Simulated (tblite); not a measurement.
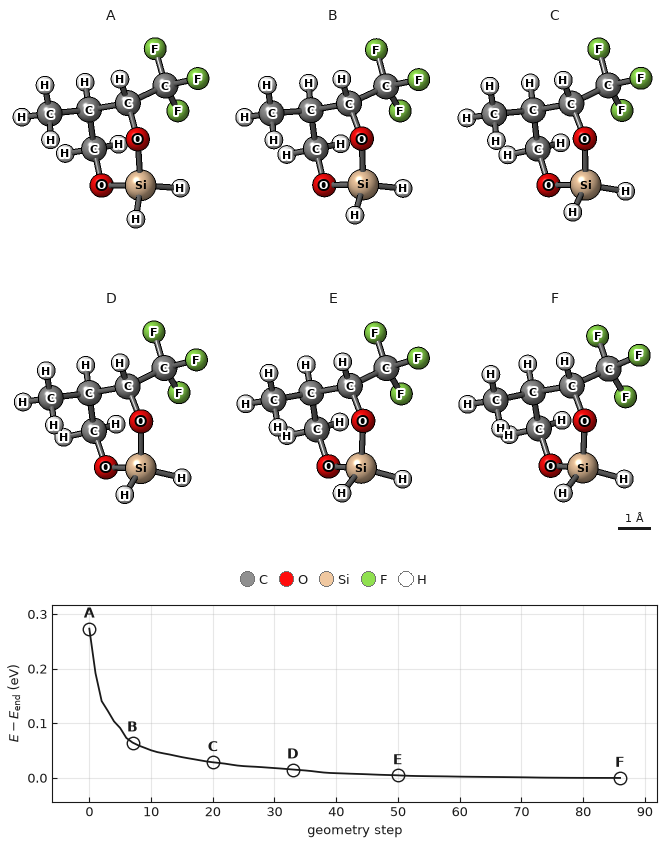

Frames of a relaxation of C5H9F3O2Si, marked on the history of the run. The picture is a ball-and-stick view, seen face on.

The calculation used tblite 0.8.0, GFN2-xTB geometry optimisation, gas phase. 

Question: Describe the path.

Answer: An H atom moves most after the best rigid fit: 0.61 Å. Largest moves by element: H 0.61 Å, F 0.28 Å, O 0.25 Å, C 0.15 Å, Si 0.07 Å. Near-neighbour distances that change, for instance: C–O 1.440 → 1.384 Å, O–Si 1.666 → 1.626 Å, H–Si 1.480 → 1.455 Å, C–C 1.558 → 1.539 Å. Among the angles between lasting bonds that change: O–Si–H 110.5° → 104.3°, H–Si–H 112.0° → 118.1°, C–O–Si 118.0° → 123.2°. Among other motions, torsion angles change about O–Si by about 25°, O–Si by about 25°. After 86 geometry steps the energy has fallen by 0.274 eV. From step 0 to 7: an H atom moves most (0.16 Å), energy −0.209 eV. From step 7 to 20: an H atom moves most (0.17 Å), energy −0.036 eV. From step 20 to 33: an H atom moves most (0.18 Å), energy −0.013 eV. From step 33 to 50: an H atom moves most (0.16 Å), energy −0.011 eV. From step 50 to 86: an F atom moves most (0.17 Å), energy −0.005 eV.

```json
{"step": "0", "E − E(0), eV": "0.0000"}
{"step": "1", "E − E(0), eV": "-0.0816"}
{"step": "2", "E − E(0), eV": "-0.1328"}
{"step": "3", "E − E(0), eV": "-0.1507"}
{"step": "4", "E − E(0), eV": "-0.1699"}
{"step": "5", "E − E(0), eV": "-0.1821"}
{"step": "6", "E − E(0), eV": "-0.2003"}
{"step": "7", "E − E(0), eV": "-0.2087"}
{"step": "8", "E − E(0), eV": "-0.2142"}
{"step": "9", "E − E(0), eV": "-0.2184"}
{"step": "10", "E − E(0), eV": "-0.2229"}
{"step": "14", "E − E(0), eV": "-0.2330"}
{"step": "18", "E − E(0), eV": "-0.2414"}
{"step": "22", "E − E(0), eV": "-0.2474"}
{"step": "26", "E − E(0), eV": "-0.2525"}
{"step": "30", "E − E(0), eV": "-0.2555"}
{"step": "34", "E − E(0), eV": "-0.2590"}
{"step": "38", "E − E(0), eV": "-0.2636"}
{"step": "42", "E − E(0), eV": "-0.2657"}
{"step": "46", "E − E(0), eV": "-0.2673"}
{"step": "50", "E − E(0), eV": "-0.2688"}
{"step": "54", "E − E(0), eV": "-0.2702"}
{"step": "58", "E − E(0), eV": "-0.2707"}
{"step": "62", "E − E(0), eV": "-0.2714"}
{"step": "66", "E − E(0), eV": "-0.2719"}
{"step": "70", "E − E(0), eV": "-0.2723"}
{"step": "74", "E − E(0), eV": "-0.2730"}
{"step": "78", "E − E(0), eV": "-0.2733"}
{"step": "82", "E − E(0), eV": "-0.2735"}
{"step": "86", "E − E(0), eV": "-0.2735"}
```

Timing: the GFN2-xTB geometry optimisation behind this (20 atoms in its input) took 0.79 s of wall time on one thread of Arm Neoverse V1, with a peak memory of 0.18 GiB. The host was shared with other jobs.
